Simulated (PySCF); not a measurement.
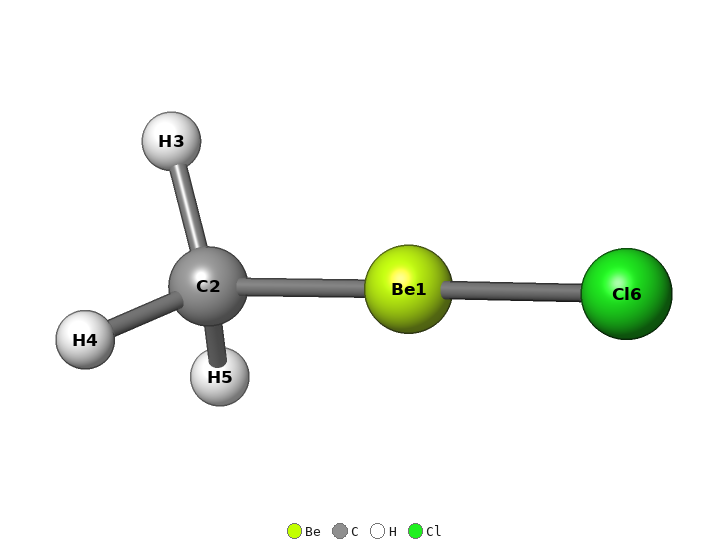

Computed geometry: PBE0-D3(BJ)/def2-SVP optimisation. No frequency run is at hand to confirm it as a minimum. Method: B3LYP/pcJ-1 indirect spin-spin coupling, non-relativistic, gas phase (PySCF 2.14.0). Isotopes: 13C, 1H.

Give the spin–spin coupling constants of these pairs, with the number of bonds between them: C2/H3, C2/H4, C2/H5, H3/H5, H3/H4, H4/H5.

```tsv
pair	bonds apart	J (Hz)
C2, H3	1	124.1
C2, H4	1	123.8
C2, H5	1	123.9
H3, H5	2	−16.3
H3, H4	2	−16.3
H4, H5	2	−16.3
```

The B3LYP/pcJ-1 indirect spin-spin coupling run behind this (6 atoms in its input) took 2.9 s on one thread (processor not recorded).
